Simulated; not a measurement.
# Σ3 (111) boundary in bcc Mo with Re (substitutional): structure and resistance, part 2 of 2

Aim: the relaxed structure and the specific resistance of the Σ3 (111) boundary in bcc Mo with Re (substitutional).

unnamed code; plane-wave DFT, PBE, PAW files; relaxation of a bicrystal slab with its lowest layers held; PAW set soft_1 (the session's first sound run).

So far. Step 2 (Relaxing the bicrystal): The largest force component on a free atom ends at 0.025 eV/Å, under the tolerance of 0.03, after 8 steps.

## 3. Transmission across the boundary

This step: plane-wave DFT, PBE, PAW files; ballistic transport by layer matching (Landauer), zero bias; boundary relaxed in a short slab, bulk layers laid on; PAW set soft_1.

System of this step: Σ3 (111) boundary in bcc Mo with Re (substitutional). The cell holds 47 atoms: 46 Mo and 1 Re. Its edges and angles: a = 4.451 Å, b = 4.451 Å, c = 50.158 Å, α = 90.0°, β = 90.0°, γ = 120.0°. It derives from Mo. Regions: lower grain, 19 atoms (19 Mo); boundary, 13 atoms (12 Mo and 1 Re); upper grain, 15 atoms (15 Mo). Vacuum lies along c.

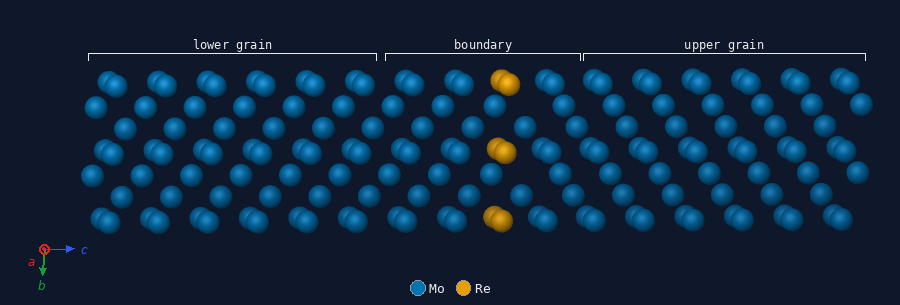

The cell of this step (molybdenum blue, rhenium orange). 1×2×1 cells are drawn. Some periodic images of atoms are drawn too.

input.yaml

```yaml
crystal:
  lattice:
    - [4.4505300808, 0.0, 0.0]
    - [-2.2252650404, 3.8542721103, 0.0]
    - [0.0, 0.0, 50.158167148]
  atoms:
    - { symbol: Mo, position: [-8.3333333333, -16.6666666667, 0.0797477306] }
    - { symbol: Mo, position: [-8.0, -16.0, 0.0978596493] }
    - { symbol: Mo, position: [-7.6666666667, -15.3333333333, 0.1159715681] }
    - { symbol: Mo, position: [-7.3333333333, -14.6666666667, 0.1340834869] }
    - { symbol: Mo, position: [-7.0, -14.0, 0.1521954056] }
    - { symbol: Mo, position: [-6.6666666667, -13.3333333333, 0.1703073244] }
    - { symbol: Mo, position: [-6.3333333333, -12.6666666667, 0.1884192431] }
    - { symbol: Mo, position: [-6.0, -12.0, 0.2065311619] }
    - { symbol: Mo, position: [-5.6666666667, -11.3333333333, 0.2246430807] }
    - { symbol: Mo, position: [-5.3333333333, -10.6666666667, 0.2427549994] }
    - { symbol: Mo, position: [-5.0, -10.0, 0.2608669182] }
    - { symbol: Mo, position: [-4.6666666667, -9.3333333333, 0.278978837] }
    - { symbol: Mo, position: [-4.3333333333, -8.6666666667, 0.2970907557] }
    - { symbol: Mo, position: [-4.0, -8.0, 0.3152026745] }
    - { symbol: Mo, position: [-3.6666666667, -7.3333333333, 0.3333145932] }
    - { symbol: Mo, position: [-3.3333333333, -6.6666666667, 0.351426512] }
    - { symbol: Mo, position: [-3.0, -6.0, 0.3695384308] }
    - { symbol: Mo, position: [-2.6666666667, -5.3333333333, 0.3876503495] }
    - { symbol: Mo, position: [-2.3333333333, -4.6666666667, 0.4057622683] }
    - { symbol: Mo, position: [0.0, 0.0, 0.423874187] }
    - { symbol: Mo, position: [0.3333333333, 0.6666666667, 0.4421914534] }
    - { symbol: Mo, position: [0.6666666667, 0.3333333333, 0.4606150007] }
    - { symbol: Mo, position: [0.0, 0.0, 0.4785027162] }
    - { symbol: Mo, position: [0.3333333333, 0.6666666667, 0.4974136271] }
    - { symbol: Mo, position: [0.6666666667, 0.3333333333, 0.5177718442] }
    - { symbol: Re, position: [0.0, 0.0, 0.5291119815] }
    - { symbol: Mo, position: [0.3333333333, 0.6666666667, 0.5549668274] }
    - { symbol: Mo, position: [0.0, 0.0, 0.5782983599] }
    - { symbol: Mo, position: [0.6666666667, 0.3333333333, 0.5935617263] }
    - { symbol: Mo, position: [0.3333333333, 0.6666666667, 0.6117283312] }
    - { symbol: Mo, position: [0.0, 0.0, 0.6308345882] }
    - { symbol: Mo, position: [0.6666666667, 0.3333333333, 0.648573488] }
    - { symbol: Mo, position: [-2.6666666667, -5.3333333333, 0.6666854068] }
    - { symbol: Mo, position: [-3.0, -6.0, 0.6847973255] }
    - { symbol: Mo, position: [-3.3333333333, -6.6666666667, 0.7029092443] }
    - { symbol: Mo, position: [-3.6666666667, -7.3333333333, 0.721021163] }
    - { symbol: Mo, position: [-4.0, -8.0, 0.7391330818] }
    - { symbol: Mo, position: [-4.3333333333, -8.6666666667, 0.7572450006] }
    - { symbol: Mo, position: [-4.6666666667, -9.3333333333, 0.7753569193] }
    - { symbol: Mo, position: [-5.0, -10.0, 0.7934688381] }
    - { symbol: Mo, position: [-5.3333333333, -10.6666666667, 0.8115807569] }
    - { symbol: Mo, position: [-5.6666666667, -11.3333333333, 0.8296926756] }
    - { symbol: Mo, position: [-6.0, -12.0, 0.8478045944] }
    - { symbol: Mo, position: [-6.3333333333, -12.6666666667, 0.8659165131] }
    - { symbol: Mo, position: [-6.6666666667, -13.3333333333, 0.8840284319] }
    - { symbol: Mo, position: [-7.0, -14.0, 0.9021403507] }
    - { symbol: Mo, position: [-7.3333333333, -14.6666666667, 0.9202522694] }
kpoints:
  mp_grid: { grid: [7, 7, 1] }
hamiltonian:
  xc: pbe
  pseudopotentials: { kind: paw, paw: { folder: soft_1 } }
scf:
  occupations: { method: fermi_dirac, width: 0.1 }
output:
  transmission:
    leads: [[10, 11], [38, 39]]
    kmesh: [16, 16]
    e_range: [-0.1, 0.1]
    de: 0.05
  write_potential: true
  write_density: true
  volumetric_format: npy
  elf: true
```

Command:

```sh
$ dft run input.yaml --threads 4 --pin off --max-ram 15360MiB --backend cpu --events-out ev --progress --plain --runs-dir out
```

Numbers of over 12 decimals in the logs are rounded to 6 here.

The program printed:

```text
[...]
Crystal: 47 atoms, lattice volume = 860.391 Å³
Basis set: ecut = 420 eV, 16889 PW (Γ)
Bands: 396, of which v1, the nominal top of the filled ones, is band 330 counted from 1 (329 counted from 0)
Symmetry: 6 space group operations
[...]
k-points: 8 of 49 (time reversal used)
[...]
SCF iter   1: F=—  HF=-238874.171915 eV  |F-HF|=—  |Δ(HF+E_count)|=         —  Δρ=1.01e-1  dr2=5.60e2  ethr=3.10e-3  ⟨swp⟩=6.2  Hψ=11136  notcnv=0
[...]
SCF iter  13: F=-238839.583685 eV  HF=-238839.583685 eV  |F-HF|=3.54e-8  |Δ(HF+E_count)|=   7.70e-8  Δρ=1.41e-6  dr2=5.25e-8  ethr=1.52e-11  ⟨swp⟩=12.1  Hψ=9461  notcnv=0
SCF 1 converged in 13 iterations: F = -238839.583685 eV  dr2 = 5.25e-8
[...]
transmission: 198 of 1980 steps passed
transmission: 396 of 1980 steps passed
[...]
transmission: 1980 of 1980 steps passed
WARN: The output density's exchange-correlation potential varies sharply where the density is thin. Do not read a vacuum level from v_tot or v_xc, or from such a field of the output density. On a cell that repeats whose density bears no net charge and no dipole along the vacuum's axis use v_es (v_loc + v_h of the components); under efield.dipole_correction with no amplitude use v_es + v_field, which holds any externa [...]
SCF converged after 13 iterations
Free energy (F): -238839.583685 eV
[...]
Internal energy: -238838.524939 eV  (E = F + TS)
E sigma→0 (E₀):  -238839.054312 eV
Entropy (-TS):   -1.058747 eV (-22.527 meV/atom)
Fermi energy:    17.462945 eV
[...]
--- Band table (eV; the first three rows and the last of 8) ---
  k-point 0: bands = [... 326 lower, 17.0691, 17.0956, 17.3104, 17.7081, 17.8996, 17.9466, 18.3069, 18.5260, ... 62 higher]
  k-point 1: bands = [... 326 lower, 17.1406, 17.1590, 17.3687, 17.7425, 17.8885, 17.9378, 18.0357, 18.1442, ... 62 higher]
  k-point 2: bands = [... 326 lower, 17.3505, 17.3606, 17.4113, 17.4696, 17.4721, 17.5093, 17.6271, 17.6272, ... 62 higher]
  k-point 7: bands = [... 326 lower, 16.9473, 17.0379, 17.1893, 17.2771, 17.2781, 17.6808, 17.6841, 17.7325, ... 62 higher]
--- Transmission ---
  basis      : 151 plane waves across, 66 finite elements along
  points     : 30, standing for a mesh of 16 x 16
  energies   : 5 from -0.100000 to 0.100000 eV about the Fermi level, 0.050000 eV apart; the leads are filled to 0.000000 eV, and channels, transmission and decay are at 0.000000 eV
  crystal 0  : Mo3, at the sites [10, 11], period 2.7254 Å, over 18.17 Å; its Hamiltonian steps by up to 37.6 meV: too much for a lead, lay more layers or, if its atoms are ordered, name the step of that order
    offset         : up to 0.0000 Å between an atom of the period and one for which it stands
    channels       : 2.679688e0 a spin
    conductance    : none, the energies end too early or step too widely for 300 K: set another output.transmission.e_range or a lower de, or, where they end at an eighth of basis.ecutwfc, a higher one
    slowest decay  : 0.0675 /Å at (0.3125, 0.2500)
[...]
channels       : 2.679688e0 a spin
[...]
slowest decay  : 0.0659 /Å at (0.3125, 0.2500)
  junction   : crystal 0 to crystal 1, 12.87 to 36.86 Å
    transmission   : 1.254677e0 a spin
[...]
```

Elapsed: 5.9 min, on 4 threads of Arm Neoverse V2, shared host; peak memory 6.9 GiB.

Numbers from this step:

```yaml
free_energy: -238839.5837 eV
energy_at_zero_smearing: -238839.0543 eV
fermi_energy: 17.46 eV
cell_area: 17.15 Å²
transmission_per_spin_nearest_the_fermi_level: 1.255
open_channels_per_spin_nearest_the_fermi_level: 2.680
open_channels_per_spin_upper_lead: 2.680
step_of_the_lead_s_potential: 37.6 meV
step_of_the_upper_lead_s_potential: 20.7 meV
```

Per spin. The transmission, zone mean by energy, zero at the Fermi level:

```tsv
energy (eV)	transmission, zone mean
-0.1000	1.31
-0.0500	1.23
0.0000	1.25
0.0500	1.26
0.1000	1.24
```

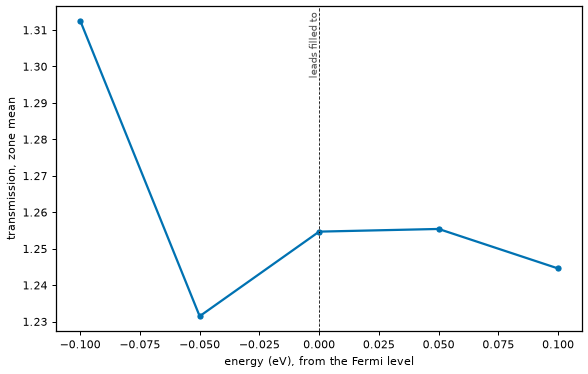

Transmission, zone mean, plotted against energy.

Per spin. Table of open channels, zone mean by energy, zero at the Fermi level:

```tsv
energy (eV)	lead	upper lead
-0.1000	2.73	2.77
-0.0500	2.68	2.68
0.0000	2.68	2.68
0.0500	2.66	2.66
0.1000	2.77	2.77
```

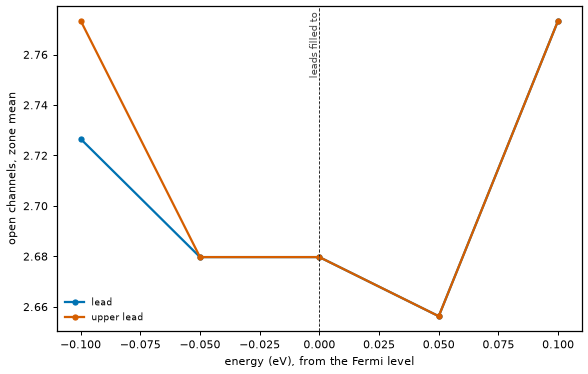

Open channels, zone mean against energy.

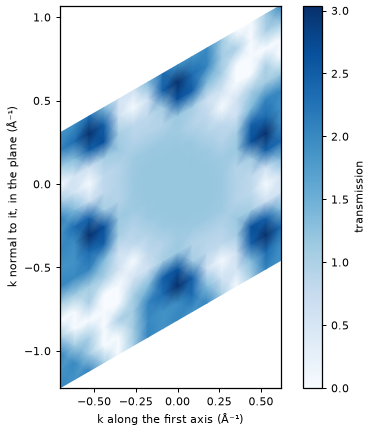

Transmission over k1 and k2. At 0.0000 eV from the Fermi level.

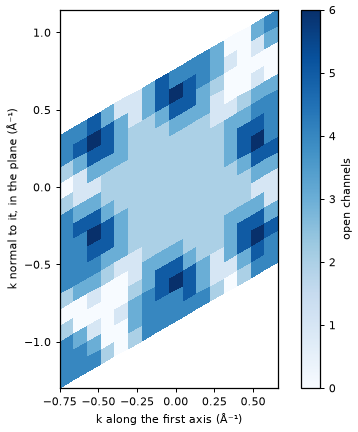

Open channels over k1 and k2. At 0.0000 eV from the Fermi level.

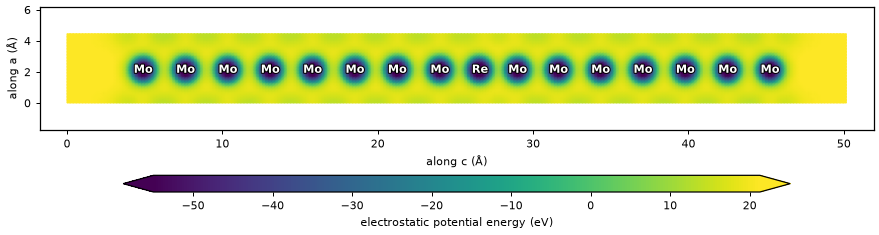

Electrostatic potential energy in the ca plane at fractional y = 0.000, with atoms of Mo and Re within 0.2 Å of it. With pseudopotentials it is smooth inside the atoms' cores, unlike the true potential. The map starts off the cell's origin, so that atoms lie inside it.

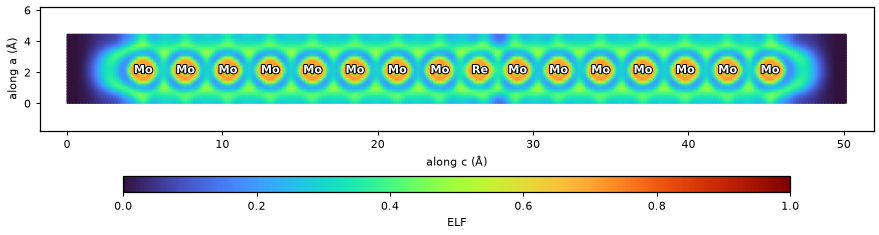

ELF in the ca plane at fractional y = 0.000, with atoms of Mo and Re within 0.2 Å of it. It is the smooth field of the valence electrons, not physical close to the nuclei. The map starts off the cell's origin, so that atoms lie inside it.

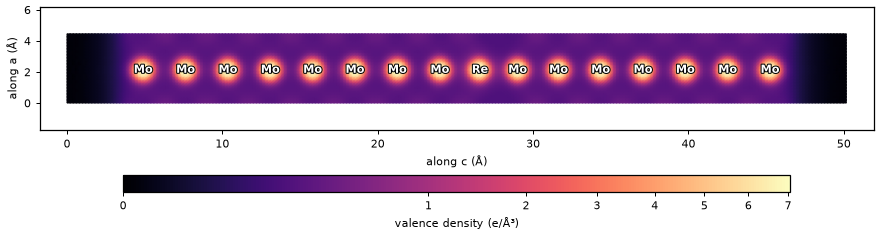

Valence density in the ca plane at fractional y = 0.000, with atoms of Mo and Re within 0.2 Å of it. It is the smooth field of the valence electrons, not physical close to the nuclei. The map starts off the cell's origin, so that atoms lie inside it. The colour scale is stretched toward low values.

Over the solved energies the transmission per spin lies between 1.23 and 1.31, out of 2.70 channels of the lead on average (up to 2.77). The log calls the step of a lead's potential too much.

## 4. Specific resistance

This step: plane-wave DFT, PBE, PAW files; ballistic transport by layer matching (Landauer), zero bias; specific resistance of the boundary; PAW set soft_1.

Numbers from this step:

```yaml
area_resistance: 0.9398 fΩ m²
t_over_the_leads_mean_channel_count: 0.4652
```

Averaged over the energies near the Fermi level, 46.5 % of the channels pass, which makes 0.940 fΩ m².

By hand, with T and the leads' channels N averaged over the energies near the Fermi level: RA = A (h/2e²)(1/T − ½[1/N₁ + 1/N₂]) = 17.15×10⁻²⁰ m² × 12 906 Ω × (1/1.260 − ½[1/2.703 + 1/2.713]) = 0.940 fΩ m².

## 5. Results

| Property | Result |
| --- | --- |
| specific resistance of the boundary | 0.940 fΩ m² |
| share of channels that pass | 0.465 |

What this shows: The boundary has a specific resistance of 0.94 fΩ m². The boundary reflects 53 % of the channels; 0.94 fΩ m² is 9.4×10⁻¹² Ω·cm². That equals the resistance of 17 nm of bulk Mo at 300 K (measured 5.52 µΩ cm, CRC Handbook of Chemistry and Physics, 84th ed., 2003, Electrical Resistivity of Pure Metals). One Re in 17.2 Å² of boundary is a high coverage. Each plane of this narrow cell holds one atom, so the solute fills a whole plane. One starting structure was relaxed; another shift or atom count at the boundary may lie lower. Spin-orbit coupling is left out, which matters for Re. A lead's potential steps by up to 38 meV from period to period, which the log calls too much, so longer leads could move the result.

[Logs are printed without paths, hosts, clocks, repeated set-up lines and the standing remarks that a program may print on its own settings, such as how far it seeks lower states.]

[Hosts, paths, dates, database ids (printed as entryN), source tags and the programs' standing remarks are cut or masked in the printed files.]
